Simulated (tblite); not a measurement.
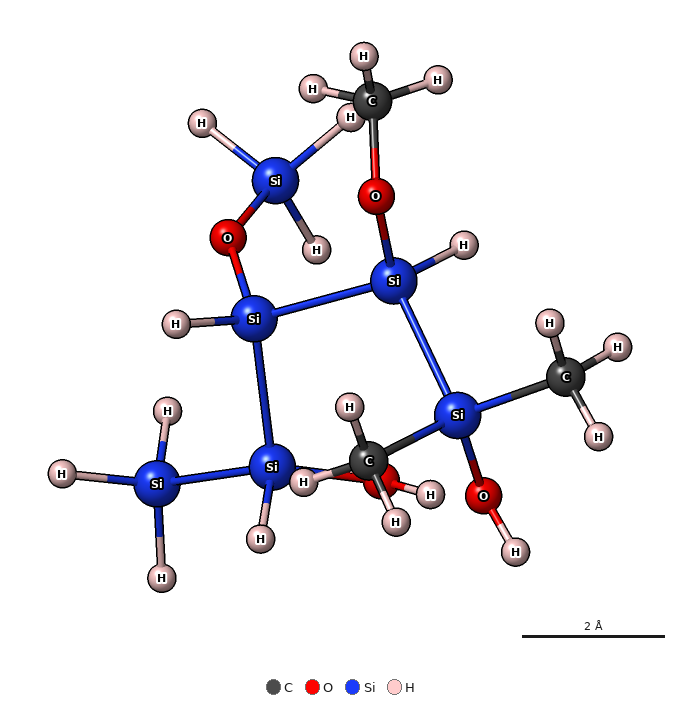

The structure as given in the input (ball-and-stick view, seen at a tilt). Bond lengths as drawn: C–H 1.08 to 1.11 Å, C–O 1.42 Å, C–Si 1.86 Å, H–O 0.97 to 0.98 Å, H–Si 1.48 to 1.49 Å, O–Si 1.65 to 1.69 Å and Si–Si 2.30 to 2.36 Å.

# Geometry relaxation of C₃H₂₀O₄Si₆ (part 1 of 2)

The run: geometry relaxation of C₃H₂₀O₄Si₆. Method and program: GFN2-xTB geometry optimisation, gas phase (tblite 0.8.0).

The run did not end well.

Output:
```
step      E/eV     max force
  0   -1182.55994    1.861
  1   -1182.70190    0.902
  2   -1182.77410    0.453
  3   -1182.81431    0.534
  4   -1182.85822    0.649
  5   -1182.89298    0.490
  6   -1182.92976    0.420
  7   -1182.97217    0.573
  8   -1183.01868    0.608
  9   -1183.05743    0.407
 10   -1183.08168    0.241
 11   -1183.09532    0.196
 12   -1183.10566    0.280
 13   -1183.11744    0.272
 14   -1183.13009    0.235
 15   -1183.14301    0.261
 16   -1183.15474    0.283
 17   -1183.16416    0.249
 18   -1183.17219    0.187
 19   -1183.18018    0.276
 20   -1183.18944    0.321
 21   -1183.20036    0.265
 22   -1183.21103    0.178
 23   -1183.21940    0.171
 24   -1183.22583    0.182
 25   -1183.23095    0.168
 26   -1183.23504    0.137
 27   -1183.23869    0.170
 28   -1183.24217    0.188
 29   -1183.24573    0.142
 30   -1183.24902    0.100
 31   -1183.25166    0.085
 32   -1183.25407    0.133
 33   -1183.25687    0.170
 34   -1183.26024    0.165
 35   -1183.26409    0.147
 36   -1183.26814    0.146
 37   -1183.27220    0.174
 38   -1183.27613    0.129
 39   -1183.27952    0.123
 40   -1183.28215    0.097
 41   -1183.28430    0.115
 42   -1183.28619    0.106
 43   -1183.28798    0.105
 44   -1183.28980    0.090
 45   -1183.29186    0.134
 46   -1183.29435    0.154
 47   -1183.29712    0.117
 48   -1183.29950    0.100
 49   -1183.30141    0.095
 50   -1183.30325    0.140
 51   -1183.30520    0.133
 52   -1183.30710    0.093
 53   -1183.30880    0.096
 54   -1183.31035    0.092
 55   -1183.31195    0.112
 56   -1183.31367    0.109
 57   -1183.31540    0.100
 58   -1183.31704    0.090
 59   -1183.31856    0.078
 60   -1183.32009    0.117
 61   -1183.32178    0.121
 62   -1183.32352    0.119
 63   -1183.32505    0.095
 64   -1183.32623    0.067
 65   -1183.32710    0.068
 66   -1183.32785    0.072
 67   -1183.32868    0.077
 68   -1183.32968    0.067
 69   -1183.33070    0.065
 70   -1183.33172    0.070
 71   -1183.33272    0.068
 72   -1183.33370    0.087
 73   -1183.33459    0.087
 74   -1183.33533    0.064
 75   -1183.33595    0.068
 76   -1183.33655    0.054
 77   -1183.33720    0.067
 78   -1183.33791    0.059
 79   -1183.33855    0.059
 80   -1183.33903    0.048
 81   -1183.33937    0.037
 82   -1183.33937    0.037
 83   -1183.33952    0.029
 84   -1183.33989    0.040
 85   -1183.34003    0.044
 86   -1183.34036    0.035
 87   -1183.34052    0.027
 88   -1183.34070    0.035
 89   -1183.34088    0.045
 90   -1183.34111    0.047
 91   -1183.34130    0.031
 92   -1183.34146    0.025
 93   -1183.34161    0.032
 94   -1183.34180    0.034
 95   -1183.34197    0.031
 96   -1183.34212    0.021
 97   -1183.34224    0.025
 98   -1183.34236    0.035
 99   -1183.34251    0.035
100   -1183.34267    0.030
101   -1183.34283    0.036
102   -1183.34299    0.039
103   -1183.34315    0.031
104   -1183.34329    0.029
105   -1183.34344    0.023
106   -1183.34359    0.032
107   -1183.34378    0.035
108   -1183.34397    0.029
109   -1183.34413    0.028
110   -1183.34427    0.026
111   -1183.34442    0.030
112   -1183.34458    0.037
113   -1183.34472    0.038
114   -1183.34484    0.032
115   -1183.34494    0.023
116   -1183.34503    0.021
117   -1183.34510    0.020
118   -1183.34516    0.018
119   -1183.34523    0.019
120   -1183.34529    0.020
121   -1183.34537    0.022
122   -1183.34543    0.019
123   -1183.34549    0.017
124   -1183.34555    0.020
125   -1183.34562    0.021
126   -1183.34570    0.021
127   -1183.34580    0.023
128   -1183.34589    0.020
129   -1183.34597    0.023
130   -1183.34605    0.020
131   -1183.34612    0.029
132   -1183.34620    0.031
133   -1183.34627    0.019
134   -1183.34632    0.014
135   -1183.34637    0.016
136   -1183.34643    0.027
137   -1183.34651    0.032
138   -1183.34662    0.027
139   -1183.34673    0.017
140   -1183.34682    0.019
141   -1183.34690    0.017
142   -1183.34699    0.023
143   -1183.34710    0.023
144   -1183.34719    0.019
145   -1183.34726    0.017
146   -1183.34732    0.016
147   -1183.34737    0.020
148   -1183.34743    0.018
149   -1183.34750    0.021
150   -1183.34755    0.014
151   -1183.34760    0.017
152   -1183.34765    0.019
153   -1183.34773    0.030
154   -1183.34782    0.029
155   -1183.34788    0.015
156   -1183.34792    0.014
157   -1183.34797    0.018
158   -1183.34803    0.030
159   -1183.34812    0.033
160   -1183.34823    0.033
161   -1183.34832    0.030
162   -1183.34839    0.018
163   -1183.34848    0.027
164   -1183.34858    0.025
165   -1183.34869    0.034
166   -1183.34878    0.026
167   -1183.34887    0.023
168   -1183.34898    0.025
169   -1183.34909    0.029
170   -1183.34919    0.030
171   -1183.34924    0.017
172   -1183.34929    0.013
173   -1183.34935    0.017
174   -1183.34943    0.030
175   -1183.34953    0.032
176   -1183.34961    0.018
177   -1183.34968    0.015
178   -1183.34975    0.016
179   -1183.34983    0.025
180   -1183.34992    0.023
181   -1183.35000    0.017
182   -1183.35007    0.019
183   -1183.35016    0.023
184   -1183.35027    0.025
185   -1183.35039    0.027
186   -1183.35047    0.018
187   -1183.35052    0.012
188   -1183.35057    0.014
189   -1183.35066    0.028
190   -1183.35077    0.031
191   -1183.35088    0.025
192   -1183.35096    0.020
193   -1183.35104    0.019
194   -1183.35112    0.027
195   -1183.35120    0.023
196   -1183.35127    0.018
197   -1183.35134    0.018
198   -1183.35143    0.030
199   -1183.35155    0.038
200   -1183.35169    0.032
201   -1183.35180    0.021
202   -1183.35190    0.029
203   -1183.35200    0.031
204   -1183.35213    0.023
205   -1183.35221    0.016
206   -1183.35229    0.017
207   -1183.35237    0.025
208   -1183.35250    0.031
209   -1183.35264    0.026
210   -1183.35276    0.018
211   -1183.35286    0.017
212   -1183.35296    0.021
213   -1183.35307    0.023
214   -1183.35319    0.024
215   -1183.35331    0.023
216   -1183.35331    0.038
217   -1183.35349    0.027
218   -1183.35358    0.020
219   -1183.35375    0.014
220   -1183.35383    0.018
221   -1183.35395    0.025
222   -1183.35405    0.028
223   -1183.35422    0.021
224   -1183.35433    0.028
225   -1183.35449    0.031
226   -1183.35468    0.023
227   -1183.35486    0.022
228   -1183.35500    0.021
229   -1183.35511    0.018
230   -1183.35514    0.025
231   -1183.35526    0.022
232   -1183.35535    0.018
233   -1183.35558    0.018
234   -1183.35570    0.022
235   -1183.35587    0.024
236   -1183.35600    0.024
237   -1183.35614    0.031
238   -1183.35627    0.030
239   -1183.35640    0.021
240   -1183.35651    0.020
241   -1183.35659    0.017
242   -1183.35666    0.028
243   -1183.35675    0.025
244   -1183.35688    0.020
245   -1183.35695    0.013
246   -1183.35702    0.014
247   -1183.35709    0.015
248   -1183.35717    0.016
249   -1183.35724    0.014
250   -1183.35730    0.012
251   -1183.35734    0.015
252   -1183.35739    0.016
253   -1183.35747    0.017
254   -1183.35755    0.019
255   -1183.35761    0.014
256   -1183.35764    0.009
257   -1183.35767    0.010
258   -1183.35769    0.014
259   -1183.35772    0.015
260   -1183.35775    0.011
261   -1183.35778    0.009
262   -1183.35781    0.009
263   -1183.35783    0.012
264   -1183.35786    0.013
265   -1183.35788    0.012
266   -1183.35790    0.010
267   -1183.35792    0.011
268   -1183.35795    0.011
269   -1183.35797    0.011
270   -1183.35800    0.010
271   -1183.35803    0.013
272   -1183.35806    0.016
273   -1183.35809    0.017
274   -1183.35812    0.014
275   -1183.35815    0.011
276   -1183.35818    0.010
277   -1183.35820    0.011
278   -1183.35823    0.011
279   -1183.35826    0.013
280   -1183.35829    0.017
281   -1183.35831    0.013
282   -1183.35834    0.010
283   -1183.35837    0.009
284   -1183.35839    0.013
285   -1183.35841    0.014
286   -1183.35844    0.011
287   -1183.35848    0.014
288   -1183.35853    0.012
289   -1183.35858    0.017
290   -1183.35863    0.016
291   -1183.35868    0.014
292   -1183.35875    0.019
293   -1183.35883    0.020
294   -1183.35891    0.017
295   -1183.35896    0.018
296   -1183.35901    0.020
297   -1183.35907    0.017
298   -1183.35920    0.015
299   -1183.35927    0.016
300   -1183.35935    0.019
301   -1183.35944    0.017
302   -1183.35954    0.019
303   -1183.35963    0.022
304   -1183.35972    0.020
305   -1183.35980    0.018
306   -1183.35990    0.022
307   -1183.35998    0.022
308   -1183.36011    0.031
309   -1183.36025    0.026
310   -1183.36043    0.026
311   -1183.36055    0.028
312   -1183.36073    0.026
313   -1183.36086    0.021
314   -1183.36100    0.028
315   -1183.36112    0.028
316   -1183.36128    0.023
317   -1183.36146    0.023
318   -1183.36156    0.023
319   -1183.36175    0.021
320   -1183.36190    0.027
321   -1183.36207    0.024
322   -1183.36220    0.023
323   -1183.36232    0.027
324   -1183.36241    0.029
325   -1183.36253    0.020
326   -1183.36265    0.021
327   -1183.36273    0.022
328   -1183.36283    0.027
329   -1183.36294    0.023
330   -1183.36305    0.026
331   -1183.36317    0.020
332   -1183.36329    0.022
333   -1183.36341    0.021
334   -1183.36351    0.019
335   -1183.36359    0.019
336   -1183.36367    0.021
337   -1183.36373    0.022
338   -1183.36380    0.017
339   -1183.36386    0.016
340   -1183.36392    0.021
341   -1183.36399    0.023
342   -1183.36404    0.017
343   -1183.36410    0.016
344   -1183.36415    0.018
345   -1183.36423    0.025
346   -1183.36432    0.029
347   -1183.36442    0.026
348   -1183.36453    0.024
349   -1183.36465    0.026
350   -1183.36476    0.030
351   -1183.36487    0.024
352   -1183.36496    0.017
353   -1183.36506    0.021
354   -1183.36518    0.032
355   -1183.36534    0.036
356   -1183.36551    0.030
357   -1183.36564    0.026
358   -1183.36574    0.030
359   -1183.36583    0.035
360   -1183.36594    0.027
361   -1183.36607    0.025
362   -1183.36617    0.024
363   -1183.36627    0.034
364   -1183.36638    0.033
365   -1183.36647    0.019
366   -1183.36654    0.016
367   -1183.36659    0.015
368   -1183.36664    0.016
369   -1183.36670    0.021
370   -1183.36678    0.022
371   -1183.36686    0.018
372   -1183.36692    0.021
373   -1183.36696    0.017
374   -1183.36700    0.013
375   -1183.36703    0.010
376   -1183.36706    0.012
377   -1183.36709    0.011
378   -1183.36712    0.014
379   -1183.36715    0.015
380   -1183.36719    0.013
381   -1183.36722    0.012
382   -1183.36725    0.014
383   -1183.36728    0.015
384   -1183.36732    0.012
385   -1183.36735    0.010
386   -1183.36738    0.013
387   -1183.36740    0.015
388   -1183.36743    0.012
389   -1183.36746    0.013
390   -1183.36748    0.010
391   -1183.36750    0.013
392   -1183.36753    0.013
393   -1183.36755    0.010
394   -1183.36758    0.012
395   -1183.36762    0.014
396   -1183.36768    0.021
397   -1183.36776    0.023
398   -1183.36785    0.016
399   -1183.36792    0.015
400   -1183.36797    0.015
401   -1183.36803    0.022
402   -1183.36809    0.022
403   -1183.36817    0.017
404   -1183.36823    0.018
405   -1183.36830    0.019
406   -1183.36838    0.025
407   -1183.36849    0.026
408   -1183.36860    0.027
409   -1183.36869    0.024
410   -1183.36877    0.015
411   -1183.36884    0.020
412   -1183.36893    0.026
413   -1183.36901    0.022
414   -1183.36908    0.018
415   -1183.36914    0.018
416   -1183.36921    0.022
417   -1183.36930    0.027
418   -1183.36938    0.020
419   -1183.36943    0.013
420   -1183.36947    0.011
421   -1183.36951    0.017
422   -1183.36956    0.017
423   -1183.36961    0.015
424   -1183.36966    0.013
425   -1183.36970    0.014
426   -1183.36974    0.015
427   -1183.36979    0.014
428   -1183.36983    0.012
429   -1183.36986    0.014
430   -1183.36989    0.012
431   -1183.36991    0.011
432   -1183.36995    0.012
433   -1183.36999    0.011
434   -1183.37002    0.009
435   -1183.37005    0.009
436   -1183.37007    0.009
437   -1183.37009    0.007
438   -1183.37011    0.007
439   -1183.37012    0.009
440   -1183.37014    0.009
441   -1183.37015    0.010
442   -1183.37017    0.011
443   -1183.37019    0.010
444   -1183.37021    0.008
445   -1183.37023    0.009
446   -1183.37024    0.012
447   -1183.37026    0.012
448   -1183.37029    0.011
449   -1183.37032    0.010
450   -1183.37034    0.013
```

Time and hardware: the GFN2-xTB geometry optimisation behind this (33 atoms in its input) lasted 17 s of wall time on one thread of Intel Xeon Platinum 8581C. The host was shared, so the time is rough.
